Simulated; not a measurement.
# Si6Sn8Ge5C: random occupations of a lattice, part 3 of 4

The task, for Si6Sn8Ge5C: place the elements on a lattice in several ways and compare the relaxed cells.

DFT PBEsol, scalar-relativistic, plane waves, PAW. Earlier steps stand in the parts before.

**5. Cell: elements placed on the diamond lattice with unlike neighbours**

The sites of an ideal diamond lattice, at a guessed lattice constant, take 5 Ge, 1 C, 6 Si, 8 Sn (sublattices apart by semicolons), with a shake of 0.02 Å. Warren-Cowley parameters of the first shell (negative: unlike neighbours preferred): C-Ge -2.00, C-Si +0.17, C-Sn +1.00, Ge-Si -0.17, Ge-Sn +0.00, Si-Sn -0.25. In a cell this small the draw can fall short of the order aimed at.

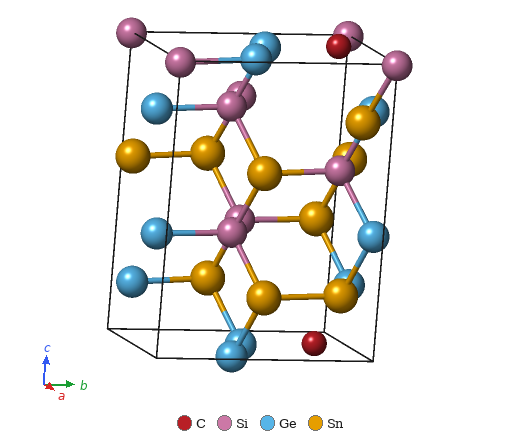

As built, seen slightly off an axis (carbon red, silicon pink, germanium blue, tin amber). One cell is drawn; atoms on the faces stand again on the opposite ones.

**6. Relaxation without symmetry, coarse mesh**

Cell and atoms move without symmetry, on a coarse mesh with loose thresholds.

Input file input.yaml:

```yaml
crystal:
  lattice:
    - [2.94698053, 2.94698053, 5.89396106]
    - [-2.94698053, -2.94698053, 5.89396106]
    - [8.84094159, -5.89396106, 2.94698053]
  atoms:
    - { symbol: C, position: [0.3729223061, 0.8702189347, 0.9971924008] }
    - { symbol: Si, position: [0.101596789, 0.5027556634, 0.7989255148] }
    - { symbol: Si, position: [0.0008930024, 0.9982700219, 0.9958066158] }
    - { symbol: Si, position: [0.3027847692, 0.4966993125, 0.4016374268] }
    - { symbol: Si, position: [0.5759600119, 0.874425669, 0.5987518425] }
    - { symbol: Si, position: [0.4812315515, 0.3732144696, 0.8005188416] }
    - { symbol: Si, position: [0.681126135, 0.3758689778, 0.3957614022] }
    - { symbol: Ge, position: [0.6015754978, 0.0016196158, 0.8005569392] }
    - { symbol: Ge, position: [0.4028357547, 0.0005388225, 0.198149693] }
    - { symbol: Ge, position: [0.8032069596, 0.000808367, 0.4002512666] }
    - { symbol: Ge, position: [0.4989224536, 0.5012464117, 0.0019344556] }
    - { symbol: Ge, position: [0.8770356457, 0.3750148899, 0.9982222333] }
    - { symbol: Sn, position: [0.2042551761, 0.0036492456, 0.6013596088] }
    - { symbol: Sn, position: [0.7008915967, 0.499823558, 0.597376441] }
    - { symbol: Sn, position: [0.8989974146, 0.4962555191, 0.1983613404] }
    - { symbol: Sn, position: [0.9770570239, 0.868780821, 0.7999522562] }
    - { symbol: Sn, position: [0.7755619712, 0.8788119806, 0.19758564] }
    - { symbol: Sn, position: [0.1765565016, 0.8783106207, 0.3976686624] }
    - { symbol: Sn, position: [0.0730914003, 0.3775733584, 0.6024431152] }
    - { symbol: Sn, position: [0.2717823087, 0.3780163185, 0.2018391744] }
  symmetry: { detect: false }
basis:
  ecutwfc: 420
kpoints:
  mp_grid: { grid: [2, 2, 2], shift: [0.5, 0.5, 0.5] }
hamiltonian:
  xc: pbesol
scf:
  occupations: { method: gaussian, width: 0.1 }
  lower_state_search: "off"
output:
  forces: true
  stress: true
  eigenvalues: true
relax:
  adjacent_minimum: "off"
  f_tol: 0.04
  max_steps: 50
  cell: { stress_tol: 0.3 }
```

Run with:

```sh
dft run input.yaml --threads 4 --pin off --max-ram 9216MiB --backend cpu --events-out ev --progress --plain --runs-dir out
```

The log of the run (excerpt; [...] marks lines left out):

```text
Warning: RAYON_NUM_THREADS=4 ignored (pool sized by the plan → 4); use --threads N
[...]
Pseudopotentials: kind: paw
Pseudopotential: C, paw, valence charge 4, recommended cutoff 420 eV (normal), C.paw
Pseudopotential: Si, paw, valence charge 4, recommended cutoff 420 eV (normal), Si.paw
Pseudopotential: Ge, paw, valence charge 14, recommended cutoff 420 eV (normal), Ge.paw
Pseudopotential: Sn, paw, valence charge 14, recommended cutoff 420 eV (normal), Sn.paw
[...]
relax step   6: F+E_penalty+E_count = -72836.75670695 eV  Δ(F+E_penalty+E_count) = -3.314e-2 eV  max|allowed force component| = 2.545e-1 eV/Å  Δτ_max = 0.0803 Å  P = -0.189 GPa  Ω = 494.518 Å³  energy of the carried Pulay correction = +4.359e-3 eV  (6 SCF iters, dr2 threshold 2.00e-6 eV, accepted)
[...]
SCF iter   4: F=—  HF=-72836.778458 eV  |F-HF|=—  |Δ(HF+E_count)|=   2.43e-6  Δρ=2.89e-5  dr2=6.64e-6  ethr=2.17e-8  ⟨swp⟩=2.0  Hψ=904  notcnv=0
[...]
```

**7. The log goes on: elements placed on the diamond lattice with unlike neighbours**

The log, continued:

```text
SCF iter   5: F=-72836.778455 eV  HF=-72836.778455 eV  |F-HF|=4.75e-8  |Δ(HF+E_count)|=   2.63e-6  Δρ=1.05e-5  dr2=5.49e-7  ethr=3.16e-9  ⟨swp⟩=2.0  Hψ=924  notcnv=0
SCF iter   6: F=-72836.778455 eV  HF=-72836.778455 eV  |F-HF|=3.26e-9  |Δ(HF+E_count)|=   1.54e-7  Δρ=3.00e-6  dr2=6.06e-8  ethr=2.61e-10  ⟨swp⟩=4.5  Hψ=1912  notcnv=0
SCF 7 converged in 6 iterations: F = -72836.778455 eV  dr2 = 6.06e-8
relax step   7: F+E_penalty+E_count = -72836.77845547 eV  Δ(F+E_penalty+E_count) = -2.175e-2 eV  max|allowed force component| = 3.308e-2 eV/Å  Δτ_max = 0.0299 Å  P = -0.012 GPa  Ω = 493.418 Å³  energy of the carried Pulay correction = +4.641e-3 eV  (6 SCF iters, dr2 threshold 2.00e-6 eV, accepted)
Basis set: ecut = 420 eV, 9647 PW (Γ), exchange–correlation on 96×96×150 points (8 copies of the dense FFT grid, shifted against one another)
Initial wavefunctions: pseudopotential atomic-orbital guess (no wavefunctions were taken with the density)
iter 1 solved again at ethr=4.28e-7 eV; its pass at ethr=3.10e-3 eV (dr2=8.99e-4 eV) is discarded
SCF iter   1: F=—  HF=-72836.774380 eV  |F-HF|=—  |Δ(HF+E_count)|=         —  Δρ=4.87e-5  dr2=1.63e-6  ethr=4.28e-7  ⟨swp⟩=3.8  Hψ=3304  notcnv=0
preconditioner: auto → Resta (q_TF=auto, 2.366 Å⁻¹)  ε∞=2.8  [insulator: Δε(μ)=0.219 eV  Ē_g=15.628 eV  σ=0.100 eV  W_gap=0.88  n_scr=112 (ndim 8)  ℏωp=21.1 eV  f_vac=0.007  D(μ)=2.28/eV (n_scr^D=2)  ε∞_Penn≈2.8]
SCF iter   2: F=—  HF=-72836.774459 eV  |F-HF|=—  |Δ(HF+E_count)|=   7.87e-5  Δρ=2.58e-5  dr2=5.34e-7  ethr=7.76e-10  ⟨swp⟩=3.0  Hψ=947  notcnv=0
SCF iter   3: F=—  HF=-72836.774463 eV  |F-HF|=—  |Δ(HF+E_count)|=   4.09e-6  Δρ=6.86e-6  dr2=4.02e-8  ethr=2.54e-10  ⟨swp⟩=2.0  Hψ=915  notcnv=0
iter 4 did not close the SCF: its close was put off for the readings that it lacked (scf_convergence_deferred on its scf_iter line)
SCF iter   4: F=-72836.774463 eV  HF=-72836.774463 eV  |F-HF|=1.21e-9  |Δ(HF+E_count)|=   2.69e-7  Δρ=7.17e-7  dr2=2.39e-9  ethr=1.92e-11  ⟨swp⟩=2.0  Hψ=924  notcnv=0
iter 5 did not close the SCF: its close was put off for the readings that it lacked (scf_convergence_deferred on its scf_iter line)
SCF iter   5: F=-72836.774463 eV  HF=-72836.774463 eV  |F-HF|=3.06e-10  |Δ(HF+E_count)|=  2.47e-10  Δρ=2.39e-7  dr2=2.83e-10  ethr=1.14e-12  ⟨swp⟩=2.0  Hψ=925  notcnv=0
SCF iter   6: F=-72836.774463 eV  HF=-72836.774463 eV  |F-HF|=1.46e-11  |Δ(HF+E_count)|=  3.49e-10  Δρ=6.32e-8  dr2=5.42e-11  ethr=1.00e-12  ⟨swp⟩=3.0  Hψ=1622  notcnv=0
SCF 8 converged in 6 iterations: F = -72836.774463 eV  dr2 = 5.42e-11
relax step   8: F+E_penalty+E_count = -72836.77446311 eV  Δ(F+E_penalty+E_count) = +3.992e-3 eV  max|allowed force component| = 3.312e-2 eV/Å  Δτ_max = 0.0000 Å  P = -0.019 GPa  Ω = 493.418 Å³  stress off target by 7.62e-2 GPa  SCF on the basis re-selected at this cell (its energy is not comparable with the rows above)  (6 SCF iters)
basis re-selected at this cell: Δ(F+E_penalty+E_count) = +3.992e-3 eV, ΔP = -0.007 GPa vs the last step (what re-selecting the basis moved, of the pressure what is left beyond the Pulay correction that the steps carried, after the strain that the cell walked since its last selection, with what the two solves' SCF thresholds leave and, on support functions, any second-order correction that the steps lacked; it is no measure of the basis error at this ecutwfc). The dense FFT grid was sized anew with the basis: this SCF ran on 48×48×75 points, the steps before it on 50×50×75, so part of this shift can come from that change (see relax.cell in the input reference). This SCF's stress stands 7.62e-2 GPa from its target on what of the cell is left free (relax.cell.stress_tol is 3.00e-1 GPa) and its largest allowed force component is 3.31e-2 eV/Å (relax.f_tol is 4.00e-2 eV/Å): within both
SCF converged after 6 iterations
Free energy (F): -72836.774463 eV
Harris-Foulkes:  -72836.774463 eV  (|F-HF|=1.46e-11)
Internal energy: -72836.763042 eV  (E = F + TS)
E sigma→0 (E₀):  -72836.768752 eV
Entropy (-TS):   -0.011422 eV (-0.571 meV/atom)
Fermi energy:    7.764401 eV
--- Per-component energies (eV) ---
  E_band       = -1668.869384
  E_kinetic    = 2383.198057
  E_local      = -22846.021812  (includes V_loc(G=0)·N_el)
  E_nonlocal   = 2040.285708
  E_hartree    = 11315.682861
  E_xc         = -3777.606710
  E_vxc        = -1431.764511  (∫ρ·V_xc dr)
  E_paw        = -45517.374566  (= ΣΔE_a)
  E_vpaw       = -4445.933957  (= ΣTr[D̂ρ^β])
  E_aug_tail   = 0.001520  (compensation charges beyond the density's cutoff)
  E_ewald      = -16442.006963
  E_core_change = 7.078864  (= ΣΔE_core)
  E_smearing   = -0.011422  (= −TS)
  E_closure    = 0.000000  (closes the sum)
  Σ components = -72836.774463   (vs F -72836.774463, Δ=0.00e0)
--- Forces (eV/Å), atoms counted from 1 ---
  atom   1  C     -0.00952640    -0.02963595     0.00810209
  atom   2  Si     0.00386566    -0.00006044    -0.00587525
  atom   3  Si    -0.00296844     0.02093406    -0.01697963
  atom   4  Si    -0.00525415     0.00565653     0.00697231
  atom   5  Si     0.00010391    -0.00758326    -0.00528156
  atom   6  Si    -0.01757434    -0.01491347     0.00146530
  atom   7  Si    -0.01639822    -0.00168571    -0.01191680
  atom   8  Ge     0.01676636     0.03311681    -0.01735385
  atom   9  Ge    -0.02677737     0.01787749    -0.01500754
  atom  10  Ge    -0.00726986    -0.01369790    -0.00031042
  atom  11  Ge    -0.01475420     0.00013198     0.02134652
  atom  12  Ge    -0.00538172     0.00243376     0.00576689
  atom  13  Sn    -0.00436942     0.00289768     0.00590625
  atom  14  Sn     0.00005802    -0.00076098     0.00779755
  atom  15  Sn    -0.00005206    -0.00562335     0.00055025
  atom  16  Sn     0.02314064    -0.02581729     0.02983414
  atom  17  Sn     0.02154808     0.00684891    -0.00140398
  atom  18  Sn     0.00073235    -0.00896210    -0.00318185
  atom  19  Sn     0.01964698     0.01537878    -0.01349793
  atom  20  Sn     0.02446334     0.00346475     0.00306757
  max |Σ_I F_I| component: 8.43e-7 eV/Å
--- Stress (GPa, compression-positive) ---
       -0.029439      -0.004040       0.012857
       -0.004040      -0.004887       0.058836
        0.012857       0.058836      -0.022022
  P = ⅓ Tr σ = -0.0188 GPa (-0.188 kbar)
--- Band table (eV) ---
  k-point 0: bands = ["-16.8765", "-16.8722", "-16.8611", "-16.8462", "-16.8378", "-16.7900", "-16.7708", "-16.7615", "-16.7514", "-16.7429", "-16.7238", "-16.7116", "-16.7040", "-16.6853", "-16.6815", "-16.6195", "-16.6129", "-16.6006", "-16.5968", "-16.5779", "-16.3920", "-16.3692", "-16.3661", "-16.3600", "-16.3460", "-13.5500", "-13.5140", "-13.4872", "-13.4596", "-13.4446", "-13.4316", "-13.4210", "-13.4138", "-13.4097", "-13.3811", "-13.3712", "-13.3624", "-13.3526", "-13.3413", "-13.3164", "-13.3121", "-13.3037", "-13.2989", "-13.2920", "-13.2909", "-13.2782", "-13.2735", "-13.2722", "-13.2610", "-13.2586", "-13.2531", "-13.2098", "-13.1810", "-13.1540", "-13.1365", "-13.1233", "-13.1111", "-13.0946", "-13.0895", "-13.0822", "-13.0756", "-13.0436", "-13.0419", "-13.0054", "-12.9530", "-4.9446", "-3.0346", "-2.4551", "-2.0982", "-1.7051", "-1.5625", "-1.1944", "-1.1279", "-0.7852", "-0.3015", "0.1695", "0.7905", "1.0426", "1.2633", "1.6019", "1.6736", "1.9215", "2.0787", "2.6921", "3.9902", "4.0425", "4.1940", "4.4806", "4.7511", "4.9362", "5.0164", "5.2491", "5.3759", "5.5552", "5.7122", "5.8091", "6.0119", "6.1542", "6.2312", "6.5891", "6.7186", "6.9415", "7.2462", "7.4582", "7.6094", "7.8750", "8.7145", "8.9897", "9.1061", "9.4332", "9.5332", "9.6595", "9.7195", "9.8646", "9.9764", "10.1541", "10.3674", "10.4542", "11.0628", "11.1378", "11.2826", "11.3842", "11.4613", "11.5979", "11.6748", "11.7617"]
  k-point 1: bands = ["-16.8765", "-16.8722", "-16.8611", "-16.8462", "-16.8378", "-16.7900", "-16.7708", "-16.7615", "-16.7514", "-16.7429", "-16.7238", "-16.7116", "-16.7040", "-16.6853", "-16.6815", "-16.6195", "-16.6129", "-16.6006", "-16.5968", "-16.5779", "-16.3920", "-16.3692", "-16.3661", "-16.3600", "-16.3460", "-13.5500", "-13.5141", "-13.4872", "-13.4596", "-13.4446", "-13.4311", "-13.4219", "-13.4132", "-13.4098", "-13.3811", "-13.3712", "-13.3623", "-13.3523", "-13.3408", "-13.3166", "-13.3120", "-13.3043", "-13.2990", "-13.2917", "-13.2911", "-13.2782", "-13.2734", "-13.2722", "-13.2610", "-13.2586", "-13.2531", "-13.2098", "-13.1810", "-13.1540", "-13.1366", "-13.1232", "-13.1111", "-13.0946", "-13.0895", "-13.0821", "-13.0757", "-13.0435", "-13.0419", "-13.0054", "-12.9530", "-4.9396", "-3.0464", "-2.6415", "-1.8031", "-1.6829", "-1.5091", "-1.3412", "-1.0908", "-0.7535", "-0.3107", "0.2289", "0.8067", "0.9015", "1.1823", "1.4276", "1.5255", "1.7234", "2.1388", "3.5313", "3.9277", "4.0836", "4.3732", "4.6467", "4.7213", "4.8229", "5.0289", "5.1960", "5.2616", "5.3833", "5.5523", "5.7139", "5.9042", "6.0024", "6.3465", "6.4569", "6.7572", "7.1213", "7.4159", "7.5361", "7.6556", "7.9126", "8.5466", "8.9078", "9.1947", "9.2250", "9.3770", "9.5328", "9.6826", "9.8112", "10.0328", "10.1444", "10.3924", "10.7675", "10.9507", "11.1976", "11.2870", "11.3405", "11.4530", "11.5363", "11.6212", "11.9563"]
  k-point 2: bands = ["-16.8765", "-16.8722", "-16.8611", "-16.8462", "-16.8378", "-16.7900", "-16.7709", "-16.7615", "-16.7514", "-16.7429", "-16.7238", "-16.7116", "-16.7040", "-16.6853", "-16.6815", "-16.6195", "-16.6129", "-16.6006", "-16.5968", "-16.5779", "-16.3920", "-16.3692", "-16.3661", "-16.3600", "-16.3460", "-13.5502", "-13.5170", "-13.4886", "-13.4605", "-13.4448", "-13.4256", "-13.4227", "-13.4134", "-13.4095", "-13.3775", "-13.3683", "-13.3604", "-13.3529", "-13.3411", "-13.3165", "-13.3118", "-13.3021", "-13.2999", "-13.2977", "-13.2914", "-13.2787", "-13.2729", "-13.2718", "-13.2605", "-13.2588", "-13.2534", "-13.2109", "-13.1888", "-13.1534", "-13.1359", "-13.1226", "-13.1092", "-13.0948", "-13.0893", "-13.0782", "-13.0741", "-13.0425", "-13.0415", "-13.0073", "-12.9554", "-4.9157", "-2.9674", "-2.4392", "-2.1240", "-1.9548", "-1.7709", "-1.4239", "-1.0445", "-0.5820", "-0.0877", "0.2086", "0.6127", "1.0379", "1.3386", "1.7546", "2.0948", "2.3518", "2.5374", "3.0055", "3.7017", "3.9207", "4.1105", "4.3481", "4.4379", "4.5885", "4.7313", "4.9217", "5.0141", "5.2724", "5.5570", "5.6184", "5.8549", "6.1223", "6.2175", "6.3128", "6.4319", "6.7078", "6.9530", "7.1695", "7.5190", "8.8790", "9.0593", "9.4049", "9.5259", "9.6777", "9.7738", "10.0059", "10.1613", "10.2603", "10.4691", "10.6540", "10.7879", "10.9074", "10.9941", "11.2556", "11.3595", "11.4905", "11.7688", "11.8551", "11.9758", "12.0639"]
  k-point 3: bands = ["-16.8765", "-16.8722", "-16.8611", "-16.8462", "-16.8378", "-16.7900", "-16.7709", "-16.7615", "-16.7514", "-16.7429", "-16.7238", "-16.7116", "-16.7040", "-16.6853", "-16.6815", "-16.6195", "-16.6129", "-16.6006", "-16.5968", "-16.5779", "-16.3920", "-16.3692", "-16.3661", "-16.3600", "-16.3460", "-13.5502", "-13.5171", "-13.4885", "-13.4605", "-13.4448", "-13.4263", "-13.4226", "-13.4130", "-13.4094", "-13.3773", "-13.3682", "-13.3606", "-13.3527", "-13.3407", "-13.3164", "-13.3119", "-13.3034", "-13.2990", "-13.2978", "-13.2916", "-13.2787", "-13.2727", "-13.2721", "-13.2604", "-13.2589", "-13.2534", "-13.2109", "-13.1889", "-13.1534", "-13.1358", "-13.1227", "-13.1092", "-13.0948", "-13.0893", "-13.0785", "-13.0738", "-13.0424", "-13.0416", "-13.0073", "-12.9554", "-4.9123", "-2.8791", "-2.6872", "-2.2228", "-1.8381", "-1.5381", "-1.4047", "-0.8787", "-0.6248", "-0.4087", "0.3858", "0.6514", "1.0031", "1.1149", "1.6820", "1.9641", "2.2697", "2.5986", "3.4648", "3.7677", "3.9228", "4.1621", "4.3058", "4.4507", "4.5491", "4.8595", "4.8996", "4.9663", "5.2360", "5.3894", "5.6656", "5.9033", "5.9749", "6.3122", "6.4402", "6.5809", "6.7993", "6.9124", "7.0095", "7.3392", "8.8498", "9.0321", "9.2765", "9.4487", "9.6484", "9.7433", "9.8619", "10.1684", "10.3493", "10.4464", "10.5033", "10.6405", "10.9566", "11.0645", "11.2294", "11.3497", "11.4884", "11.6684", "11.7612", "11.9047", "12.0873"]
--- Relaxed structure (7 steps of the walk, 7 accepted, 1 SCFs on fresh bases) ---
  F+E_penalty+E_count = -72836.77446311 eV   max|allowed force component| = 3.312e-2 eV/Å   (the final SCF, on the basis selected at the relaxed cell)
  cell:  # Å, volume = 493.4178 Å³
    - [2.9542334450985335, 2.9455388732881103, 5.707031235004635]
    - [-2.9494089927245284, -2.958971218294705, 5.71133518132093]
    - [8.795705360585018, -5.846903768591387, 2.8649261158651926]
  atoms:
    - { symbol: C, position: [0.3763859248028705, 0.8870286815339814, 0.9832240062152464] }
    - { symbol: Si, position: [0.10565007079992855, 0.4918668133808146, 0.820293664488397] }
    - { symbol: Si, position: [0.07633257180963449, 0.9915668907866081, 0.9996373679926653] }
    - { symbol: Si, position: [0.32158591791460356, 0.48528126022752066, 0.3915813133819727] }
    - { symbol: Si, position: [0.5712839620550886, 0.8873766699967951, 0.6199419419755695] }
    - { symbol: Si, position: [0.44991722453445254, 0.3772337110393576, 0.8251621015330297] }
    - { symbol: Si, position: [0.6565523726038323, 0.3631113136893964, 0.4104105725507237] }
    - { symbol: Ge, position: [0.5573662081040212, 0.00602750241380956, 0.82874845420953] }
    - { symbol: Ge, position: [0.42511102557204616, -0.0196207859047188, 0.1384457275665214] }
    - { symbol: Ge, position: [0.7730918601953936, 0.0055094493870435635, 0.4181745836100176] }
    - { symbol: Ge, position: [0.49709789490982914, 0.5601412069190276, -0.01511692486014348] }
    - { symbol: Ge, position: [0.8776418147216399, 0.35288399748569355, 0.9871795121683907] }
    - { symbol: Sn, position: [0.20805408578715148, -0.0070762421494247885, 0.5939398131603939] }
    - { symbol: Sn, position: [0.6692649326525015, 0.5049457059711779, 0.6144703244351323] }
    - { symbol: Sn, position: [0.8865185067929106, 0.4753899890895287, 0.2021839826734057] }
    - { symbol: Sn, position: [0.9603192929839793, 0.8711478769605079, 0.8254068429243658] }
    - { symbol: Sn, position: [0.7904298724623652, 0.8838285286070527, 0.18939895145623886] }
    - { symbol: Sn, position: [0.19069220178377466, 0.8676496273868395, 0.36407262675016006] }
    - { symbol: Sn, position: [0.08166467877993527, 0.39918483868118304, 0.6063080560949078] }
    - { symbol: Sn, position: [0.30332385033404385, 0.368425542197803, 0.18083195227347448] }
```

It took 1.7 min on 4 threads of Arm Neoverse V1, shared host; peak memory 1.5 GiB.

The steps of the relaxation:

| step | energy from step 1 (eV/cell) | largest force component (eV/Å) | pressure (GPa) | volume (Å³) |
| --- | --- | --- | --- | --- |
| 1 | 0.0000 | 2.4500 | 1.68 | 511.87 |
| 2 | -2.9823 | 1.3614 | -1.21 | 517.20 |
| 3 | -3.9902 | 1.1806 | -1.21 | 509.70 |
| 4 | -4.8233 | 0.5149 | -0.44 | 499.07 |
| 5 | -4.9273 | 0.4939 | 0.52 | 490.80 |
| 6 | -4.9605 | 0.2545 | -0.19 | 494.52 |
| 7 | -4.9822 | 0.0331 | -0.01 | 493.42 |
| 8 | -4.9782 | 0.0331 | -0.02 | 493.42 |

Step 1 is the start. Step 8 repeats the geometry before on a plane-wave basis chosen anew for that cell, so the energy can jump there without any move; the table keeps such jumps.

| input's cell | before | after | change |
| --- | --- | --- | --- |
| a (Å) | 7.219 | 7.069 | -2.1 % |
| b (Å) | 7.219 | 7.076 | -2.0 % |
| c (Å) | 11.027 | 10.943 | -0.8 % |
| α (°) | 83.74 | 84.28 | +0.54° |
| β (°) | 70.89 | 71.06 | +0.16° |
| γ (°) | 70.53 | 72.35 | +1.82° |
| volume (Å³/atom) | 25.59 | 24.67 | -3.6 % |

The atom that moved most is Ge9, by 0.64 Å, apart from the change of the cell.

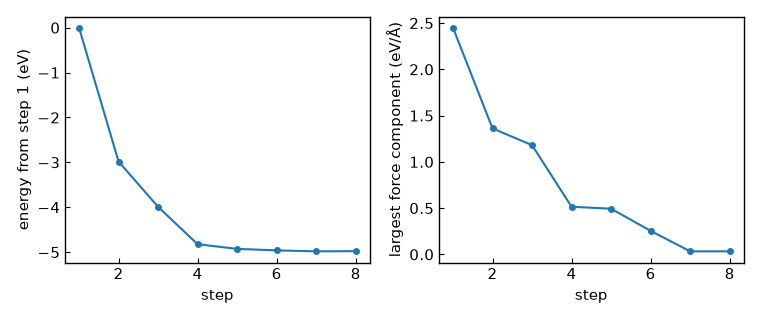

Energy and largest force along the relaxation.

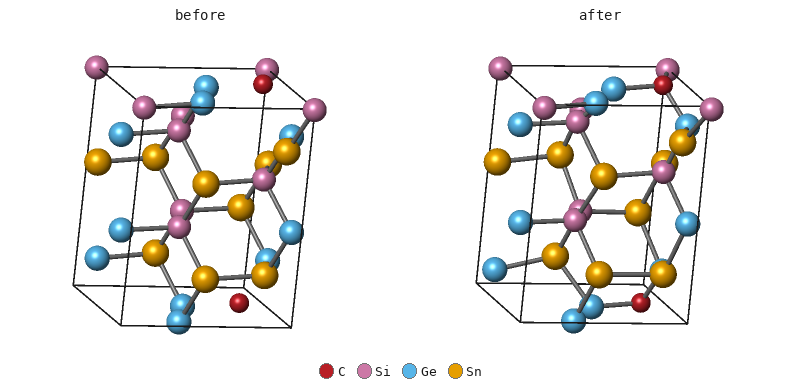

Before and after, at one scale, seen slightly off an axis. One cell is drawn; atoms on the faces stand again on the opposite ones.

(Continued in part 4 of 4.)
